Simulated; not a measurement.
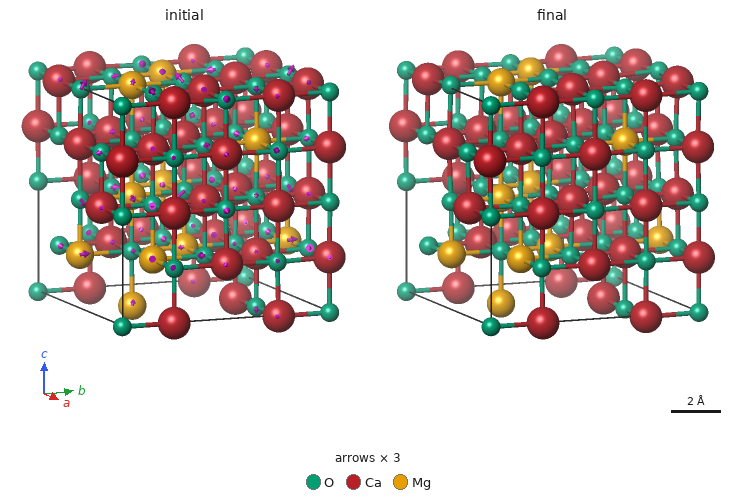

The structure of a crystal of O$_{32}$Ca$_{24}$Mg$_{8}$ (a generated structure, set up in P1) before (left) and after (right) a relaxation, at one scale. The purple arrows give the displacements (the part carried along by the change of the cell is left out), magnified 3 times.

The picture is a ball-and-stick view of the cell of the calculation (origin shifted), seen slightly off an axis.

Method: DFT, PBEsol, PAW, plane waves. (plane-wave cutoff 420 eV; k-point mesh 1 × 1 × 1; mesh shifted by (0.5, 0.5, 0.5); no spin polarisation; cell relaxed at fixed shape; force threshold 0.03 eV/Å; at most 80 steps)

**What changed between the two?**

Over 5 geometry steps the energy falls by 2.283 eV per cell of the calculation. Largest force component: 1.3 eV/Å at the start, 0.0056 eV/Å at the end. The pressure goes from 2.08 to 0.04 GPa. An O atom moves most relative to the cell: 0.24 Å along [−2 −3 −3]. Largest moves by element: O 0.24 Å, Mg 0.16 Å, Ca 0.10 Å. The volume changes by +0.8 %, with a = b = c 9.259 → 9.282 Å (+0.3 %). Among the contacts that change: Ca–O 2.281 → 2.489 Å, Ca–O 2.271 → 2.467 Å, Mg–O 2.328 → 2.519 Å, Mg–O 2.364 → 2.174 Å. Bond angles that change, for instance: O–Ca–O 92.6° → 85.5°, O–Ca–O 92.1° → 85.5°, Ca–O–Ca 91.8° → 85.2°. The space group stays P1 (No. 1).

Timing: the run behind this (64 atoms in its input) took 26 s of wall time on 7 threads of Arm Neoverse V2. The host was shared, and the program was a development build.
